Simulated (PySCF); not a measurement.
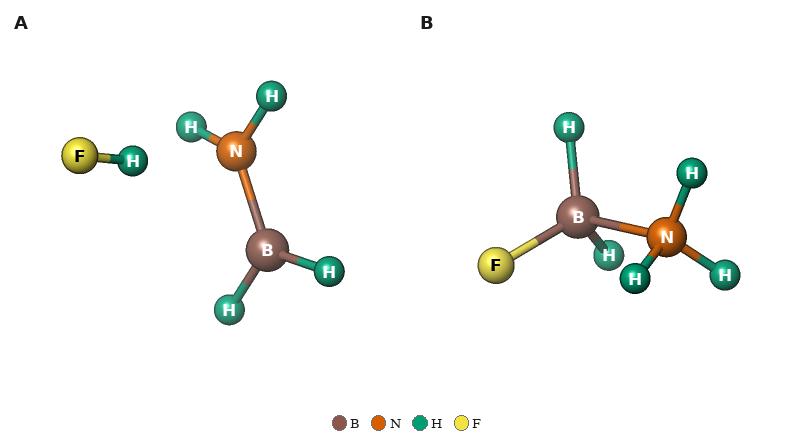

2 stationary structures of one formula. Geometries: PBE0-D4/def2-TZVP. Electronic energies: CCSD(T)/CBS (MP2 limit from def2-TZVPP and def2-QZVPP plus CCSD(T) − MP2) (PySCF 2.14.0), without zero-point energy. No frequency run is at hand to confirm each as a minimum. Each is one conformer, not always the lowest.

Which is lowest in energy, and by how much?

B is lowest (Cs); A lies 62.8 kJ/mol above it (Cs).

Give E(B) − E(A) in kJ/mol at these levels too: B3LYP-D4/6-31G; PBE-D4/def2-SVP; r2SCAN-D4/def2-TZVPP; PBE-D4/def2-TZVPP; RHF-MP2 (frozen core)/def2-QZVPP; RHF/STO-3G; SPW92 (LDA)/def2-TZVPP; BHLYP-D4/def2-TZVPP.

```tsv
level	E(B) − E(A) (kJ/mol)
B3LYP-D4/6-31G	−92.8
PBE-D4/def2-SVP	−94.1
r2SCAN-D4/def2-TZVPP	−72.0
PBE-D4/def2-TZVPP	−65.4
RHF-MP2 (frozen core)/def2-QZVPP	−63.1
RHF/STO-3G	−151.0
SPW92 (LDA)/def2-TZVPP	−83.1
BHLYP-D4/def2-TZVPP	−66.0
```

Timing: 16 of the runs behind this (PySCF; inputs of 8 atoms) needed 0.9 to 20 s of wall time each (median 4.4 s), on 4 threads of Arm Neoverse V1. The hosts were shared, so the times are rough.
